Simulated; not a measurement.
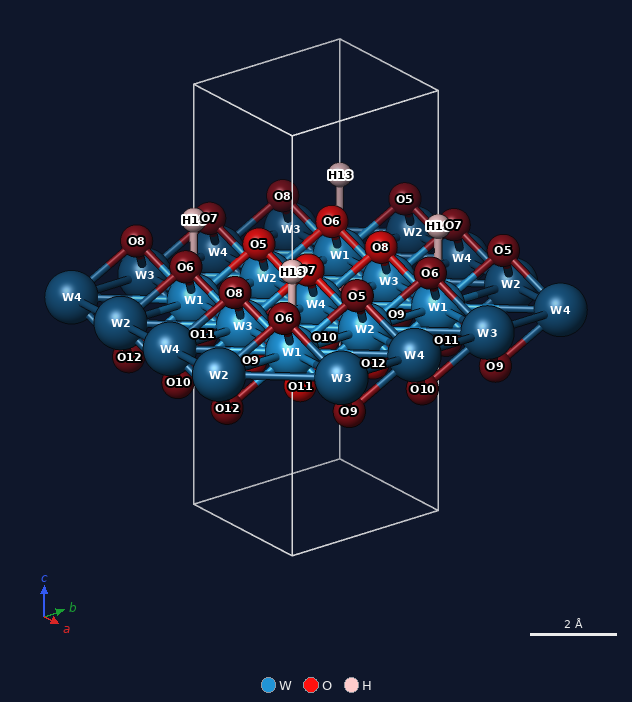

**Figure 1.** The input geometry (ball-and-stick view of the cell of the calculation, with the vacuum cut short, seen slightly off an axis; neighbours outside the cell are drawn fainter; atoms are numbered from 1 in the order of the input). An atom can appear more than once, as a periodic image.

Run report: W$_{4}$HO$_{8}$, geometry relaxation (part 1 of 3)

- system: W$_{4}$HO$_{8}$ (slab, 13 atoms in the cell)
- method: DFT PBE+D3(BJ), scalar-relativistic, plane waves, PAW, spin-polarised

It belongs to a series of runs on one base structure; here: H at a top W site, atoms relaxed. Figures and captions count atoms from 1; the log counts them from 0 in places.

The program's output:
```
Engine: dft, aarch64-unknown-linux-gnu
Pseudopotentials: kind: paw
Pseudopotential: W, paw, valence charge 14, recommended cutoff 420 eV (normal), W.paw
Pseudopotential: O, paw, valence charge 6, recommended cutoff 420 eV (normal), O.paw
Pseudopotential: H, paw, valence charge 1, recommended cutoff 420 eV (normal), H.paw
Functional definition: PBE
  parameter kappa = 0.804
  parameter beta = 0.06672455060314922
  exchange = pbe_x(kappa = kappa, mu = beta*pi^2/3)
  correlation = pbe_c(beta = beta)
Crystal: 13 atoms, lattice volume = 670.724 Å³
Basis set: ecut = 600 eV, 22491 PW (Γ), exchange–correlation on 96×96×384 points (8 copies of the dense FFT grid, shifted against one another)
Bands: 66, of which v1, the nominal top of the filled ones, is band 53 counted from 1 (52 counted from 0)
Symmetry: 6 space group operations
k-points: 7 of 36 (time reversal used)
Non-local potential: W, projectors of the file, l = 0: 3, l = 1: 2, l = 2: 2, l = 3: 1
Non-local potential: O, projectors of the file, l = 0: 2, l = 1: 2, l = 2: 1
Non-local potential: H, projectors of the file, l = 0: 2, l = 1: 1
PAW form: soft (Blöchl's): semilocal exchange-correlation on the pseudo side does not see the compensation charge
PAW one-centre angular grid: W, 590 points (default); XC on 64 Gauss nodes
PAW one-centre angular grid: O, 110 points (default); XC on 64 Gauss nodes
PAW one-centre angular grid: H, 110 points (default); XC on 64 Gauss nodes
Initial density: superposition of atomic densities (neutral atoms: chi_scale 0, normalization atom)
Starting moments: Σ|m| = 1 μB on 1 of 13 sites
Initial wavefunctions: pseudopotential atomic-orbital guess
Functional: x = pbe(κ = 0.804, μ = 0.2195149727645171), c = pbe(β = 0.06672455060314922)
SCF iter   1: F=—  HF=-46103.035112 eV  |F-HF|=—  |Δ(HF+E_count)|=         —  Δρ=4.00e-2 (↑4.00e-2 ↓3.87e-2)  dr2=4.65e1  dr2_m=4.78e-2  M=0.837 μB ∫|m|=0.954 μB  β_m=0.30  ethr=3.10e-3  p=-0.000 e·Å  D=-2.07e-10 V/Å  ΔV_dip=0.00 eV  dr2_dipole=3.41e-3  V_vac-E_F(+/−)=6.14/6.14 eV  ⟨swp⟩=7.7  Hψ=4060  notcnv=0  defer=7
efield: sawtooth ramp at fractional position 0.9800 (placed from the atoms, in the widest stretch of the axis that holds none; the zero of the levels goes with the place), width 0.0400; the density the first Hamiltonian is built on has a dipole p = -0.000 e·Å; the dipole correction subtracts the counter field D = -2.07e-10 V/Å, which shifts the + side's vacuum level by +0.00 eV against the − side's; the planar-averaged density in the ramp window peaks in size at 3.1e-7 e/Å³
preconditioner: auto → LDOS  [metal: Δε(μ)=0.042 eV  Ē_g=12.732 eV  σ=0.050 eV  W_gap=0.44  n_scr=80 (ndim 8)  ℏωp=12.3 eV  f_vac=0.754  D(μ)=5.85/eV (n_scr^D=14)]
spin=Collinear: LDOS preconditioning applied to the charge; magnetization (m = ρ↑ − ρ↓) channel mixes plain (no charge-response kernel on spin).
SCF iter   2: F=—  HF=-46096.742223 eV  |F-HF|=—  |Δ(HF+E_count)|=    6.29e0  Δρ=2.50e-2 (↑2.50e-2 ↓2.44e-2)  dr2=2.02e1  dr2_m=4.05e-2  M=0.548 μB ∫|m|=0.782 μB  β_m=0.30  ethr=3.10e-3  p=0.026 e·Å  D=7.05e-3 V/Å  ΔV_dip=-0.16 eV  dr2_dipole=1.12e-3  V_vac-E_F(+/−)=5.57/5.74 eV  ⟨swp⟩=2.9  Hψ=1685  notcnv=0  defer=77  κ⁻¹=1.0e0(r=1)
SCF iter   3: F=—  HF=-46092.849542 eV  |F-HF|=—  |Δ(HF+E_count)|=    3.89e0  Δρ=1.01e-2 (↑1.01e-2 ↓9.13e-3)  dr2=1.10e0  dr2_m=7.80e-2  M=0.132 μB ∫|m|=0.558 μB  β_m=0.30  ethr=3.10e-3  p=0.107 e·Å  D=2.87e-2 V/Å  ΔV_dip=-0.67 eV  dr2_dipole=4.28e-7  V_vac-E_F(+/−)=4.67/5.33 eV  ⟨swp⟩=4.9  Hψ=2480  notcnv=0  defer=78  κ⁻¹=6.5e-3(r=2)
SCF iter   4: F=—  HF=-46092.805118 eV  |F-HF|=—  |Δ(HF+E_count)|=   4.44e-2  Δρ=5.23e-3 (↑5.23e-3 ↓4.77e-3)  dr2=5.10e-1  dr2_m=4.95e-2  M=0.101 μB ∫|m|=0.519 μB  β_m=0.30  ethr=1.05e-3  p=0.143 e·Å  D=3.85e-2 V/Å  ΔV_dip=-0.89 eV  dr2_dipole=2.43e-4  V_vac-E_F(+/−)=4.83/5.72 eV  ⟨swp⟩=2.6  Hψ=1563  notcnv=0  defer=75  κ⁻¹=1.4e-3(r=3)
SCF iter   5: F=—  HF=-46092.783241 eV  |F-HF|=—  |Δ(HF+E_count)|=   2.19e-2  Δρ=2.95e-3 (↑2.95e-3 ↓2.77e-3)  dr2=5.67e-2  dr2_m=3.47e-2  M=0.062 μB ∫|m|=0.476 μB  β_m=0.30  ethr=4.85e-4  p=0.172 e·Å  D=4.65e-2 V/Å  ΔV_dip=-1.08 eV  dr2_dipole=2.26e-3  V_vac-E_F(+/−)=4.77/5.85 eV  ⟨swp⟩=2.8  Hψ=1383  notcnv=0  defer=75  κ⁻¹=4.5e-4(r=4)
SCF iter   6: F=—  HF=-46092.818830 eV  |F-HF|=—  |Δ(HF+E_count)|=   3.56e-2  Δρ=2.25e-3 (↑2.25e-3 ↓2.17e-3)  dr2=2.31e-2  dr2_m=2.51e-2  M=0.031 μB ∫|m|=0.442 μB  β_m=0.30  ethr=5.40e-5  p=0.159 e·Å  D=4.28e-2 V/Å  ΔV_dip=-0.99 eV  dr2_dipole=6.26e-4  V_vac-E_F(+/−)=4.86/5.85 eV  ⟨swp⟩=2.7  Hψ=1546  notcnv=0  defer=72  κ⁻¹=2.1e-4(r=5)
SCF iter   7: F=—  HF=-46092.842031 eV  |F-HF|=—  |Δ(HF+E_count)|=   2.32e-2  Δρ=1.78e-3 (↑1.74e-3 ↓1.78e-3)  dr2=3.05e-3  dr2_m=1.83e-2  M=0.007 μB ∫|m|=0.407 μB  β_m=0.30  ethr=2.20e-5  p=0.151 e·Å  D=4.07e-2 V/Å  ΔV_dip=-0.94 eV  dr2_dipole=7.60e-5  V_vac-E_F(+/−)=4.94/5.88 eV  ⟨swp⟩=2.4  Hψ=1435  notcnv=0  defer=72  κ⁻¹=1.5e-5(r=6)
SCF iter   8: F=—  HF=-46092.859309 eV  |F-HF|=—  |Δ(HF+E_count)|=   1.73e-2  Δρ=1.53e-3 (↑1.48e-3 ↓1.53e-3)  dr2=2.95e-4  dr2_m=1.38e-2  M=-0.011 μB ∫|m|=0.375 μB  β_m=0.30  ethr=2.90e-6  p=0.147 e·Å  D=3.97e-2 V/Å  ΔV_dip=-0.92 eV  dr2_dipole=1.02e-5  V_vac-E_F(+/−)=4.96/5.88 eV  ⟨swp⟩=3.2  Hψ=1749  notcnv=0  defer=72
Mixer restart at iter 8: flushing history
spin-set hold released at iteration 8 (site moments contracting): the magnetisation degrees of freedom join the quasi-Newton model from the next iteration; the mixer history was flushed
SCF iter   9: F=—  HF=-46092.871917 eV  |F-HF|=—  |Δ(HF+E_count)|=   1.26e-2  Δρ=1.34e-3 (↑1.28e-3 ↓1.34e-3)  dr2=2.02e-4  dr2_m=1.05e-2  M=-0.023 μB ∫|m|=0.344 μB  β_m=0.33  ethr=2.81e-7  p=0.147 e·Å  D=3.96e-2 V/Å  ΔV_dip=-0.92 eV  dr2_dipole=6.66e-6  V_vac-E_F(+/−)=4.96/5.87 eV  ⟨swp⟩=3.6  Hψ=1996  notcnv=0  defer=72
density mixer auto → msr1: a metal under ldos (density of states about μ 1.12 of a free-electron gas's, 80 screened modes)
SCF iter  10: F=—  HF=-46092.900485 eV  |F-HF|=—  |Δ(HF+E_count)|=   2.86e-2  Δρ=7.19e-4 (↑7.19e-4 ↓6.95e-4)  dr2=3.99e-5  dr2_m=3.07e-3  M=-0.050 μB ∫|m|=0.226 μB  β_m=0.74  ethr=1.93e-7  p=0.145 e·Å  D=3.91e-2 V/Å  ΔV_dip=-0.91 eV  dr2_dipole=1.35e-6  V_vac-E_F(+/−)=4.96/5.87 eV  ⟨swp⟩=6.6  Hψ=3187  notcnv=0  defer=72
SCF iter  11: F=—  HF=-46092.911778 eV  |F-HF|=—  |Δ(HF+E_count)|=   1.13e-2  Δρ=1.69e-4 (↑1.40e-4 ↓1.69e-4)  dr2=3.93e-5  dr2_m=1.39e-4  M=-0.051 μB ∫|m|=0.069 μB  β_m=0.87  ethr=3.80e-8  p=0.146 e·Å  D=3.93e-2 V/Å  ΔV_dip=-0.91 eV  dr2_dipole=7.63e-7  V_vac-E_F(+/−)=4.96/5.87 eV  ⟨swp⟩=23.5  Hψ=7815  notcnv=0
SCF iter  12: F=—  HF=-46092.912038 eV  |F-HF|=—  |Δ(HF+E_count)|=   2.60e-4  Δρ=6.09e-5 (↑6.09e-5 ↓6.00e-5)  dr2=1.62e-5  dr2_m=1.82e-5  M=-0.028 μB ∫|m|=0.035 μB  β_m=0.90  ethr=3.74e-8  p=0.145 e·Å  D=3.92e-2 V/Å  ΔV_dip=-0.91 eV  dr2_dipole=5.78e-8  V_vac-E_F(+/−)=4.96/5.87 eV  ⟨swp⟩=12.1  Hψ=5144  notcnv=0
SCF iter  13: F=—  HF=-46092.912071 eV  |F-HF|=—  |Δ(HF+E_count)|=   3.29e-5  Δρ=3.07e-5 (↑2.94e-5 ↓3.07e-5)  dr2=5.51e-6  dr2_m=4.70e-6  M=-0.017 μB ∫|m|=0.022 μB  β_m=0.95  ethr=1.54e-8  p=0.146 e·Å  D=3.93e-2 V/Å  ΔV_dip=-0.91 eV  dr2_dipole=8.77e-8  V_vac-E_F(+/−)=4.96/5.87 eV  ⟨swp⟩=9.6  Hψ=4335  notcnv=0
SCF iter  14: F=—  HF=-46092.912079 eV  |F-HF|=—  |Δ(HF+E_count)|=   8.28e-6  Δρ=1.80e-5 (↑1.80e-5 ↓1.78e-5)  dr2=1.24e-6  dr2_m=1.73e-6  M=-0.010 μB ∫|m|=0.015 μB  β_m=0.98  ethr=5.24e-9  p=0.145 e·Å  D=3.92e-2 V/Å  ΔV_dip=-0.91 eV  dr2_dipole=5.01e-9  V_vac-E_F(+/−)=4.96/5.87 eV  ⟨swp⟩=7.5  Hψ=3553  notcnv=0
SCF iter  15: F=—  HF=-46092.912083 eV  |F-HF|=—  |Δ(HF+E_count)|=   3.81e-6  Δρ=1.12e-5 (↑1.04e-5 ↓1.12e-5)  dr2=4.33e-7  dr2_m=6.25e-7  M=-0.006 μB ∫|m|=0.009 μB  β_m=0.99  ethr=1.18e-9  p=0.145 e·Å  D=3.92e-2 V/Å  ΔV_dip=-0.91 eV  dr2_dipole=1.51e-9  V_vac-E_F(+/−)=4.96/5.87 eV  ⟨swp⟩=6.3  Hψ=2995  notcnv=0
SCF iter  16: F=—  HF=-46092.912085 eV  |F-HF|=—  |Δ(HF+E_count)|=   1.70e-6  Δρ=5.88e-6 (↑5.75e-6 ↓5.88e-6)  dr2=6.09e-7  dr2_m=1.30e-7  M=-0.002 μB ∫|m|=0.004 μB  β_m=0.91  ethr=4.13e-10  p=0.145 e·Å  D=3.92e-2 V/Å  ΔV_dip=-0.91 eV  dr2_dipole=1.78e-8  V_vac-E_F(+/−)=4.96/5.87 eV  ⟨swp⟩=4.3  Hψ=2670  notcnv=0
SCF iter  17: F=-46092.912085 eV  HF=-46092.912085 eV  |F-HF|=3.11e-8  |Δ(HF+E_count)|=   4.36e-7  Δρ=2.40e-6 (↑2.18e-6 ↓2.40e-6)  dr2=3.25e-8  dr2_m=2.70e-8  M=-0.000 μB ∫|m|=0.001 μB  ethr=4.13e-10  p=0.145 e·Å  D=3.92e-2 V/Å  ΔV_dip=-0.91 eV  dr2_dipole=1.10e-9  V_vac-E_F(+/−)=4.96/5.87 eV  ⟨swp⟩=6.0  Hψ=2563  notcnv=0
WARN: the starting moments were not kept: the SCF closed with an absolute magnetisation of 1.2e-3 μB, where they sum to 1 μB in size (1 site). That is at most 0.1 of that sum. Measured as dr2_m measures the in/out step, that magnetisation stands 9.8e-8 eV from none, at or under the dr2_threshold of 4.0e-5 eV: it is no larger than a step whose dr2_m would equal this threshold. The system may hold no moment; this SCF shows only that its start led to no more than that. To try another start: raise the starting moments (crystal.atoms[].spin, magnetization.per_species, magnetization.initial_magnetization, or on a non-collinear deck that types none of these the spinor_matrix: blocks that start its atoms; where the total moment is fixed, keep their sum and leave initial_magnetization as it is; typed ones take the place of any that the run laid by itself, positive ones on a crystal's lanthanoids without a Hubbard term where scf.initial_density.shell_occupations: [] is typed) or, if the notice of its spin-set hold's release reads "site moments contracting" or "site moments show no strong build", lengthen the hold (scf.mixing.spin_hold: { on: { confirm: 4 } }). Each may lead to a state that holds a moment. A second SCF, from the converged charge density, with the starting moments and any scf.initial_density.shell_occupations laid on it anew, would have followed, and was not run: the deck does not ask for one (magnetization.retry_lost_moments is false, the default). To let it run, set magnetization.retry_lost_moments: true and run the deck again, where that key's refused combinations let it; where memory then withholds it, that run's warning says so.
SCF 1 converged in 17 iterations: F = -46092.912085 eV  dr2 = 3.25e-8
  greatest PAW one-centre occupation: 1.000 electrons in one spin orbital (limit 2), on the W atom at site 3 (counted from 0), in its partial waves of l = 0
relax step   1: F+E_penalty+E_count = -46092.91208535 eV  Δ(F+E_penalty+E_count) = +0.000e0 eV  max|allowed force component| = 1.395e0 eV/Å  Δτ_max = 0.0000 Å  (17 SCF iters, dr2 threshold 4.00e-5 eV, accepted)
Initial density: handed on by an earlier stage of this run
Starting moments: Σ|m| = 1 μB on 1 of 13 sites; this step starts from the density that it was given
Initial wavefunctions: those handed on with the density
iter 1 solved again at ethr=5.07e-4 eV; its pass at ethr=3.10e-3 eV (dr2=5.33e-1 eV) is discarded
```

Run time: the PBE+D3(BJ) relaxation behind this (13 atoms in its input) took 9 min (wall time) on 4 threads of Arm Neoverse V2, with a peak memory of 2.3 GiB. Command: `dft run input.yaml --threads 4 --pin off --max-ram 8847MiB --backend cpu --events-out ev --progress --plain --runs-dir out`. The host was shared, so the time is rough. The program was a development build.
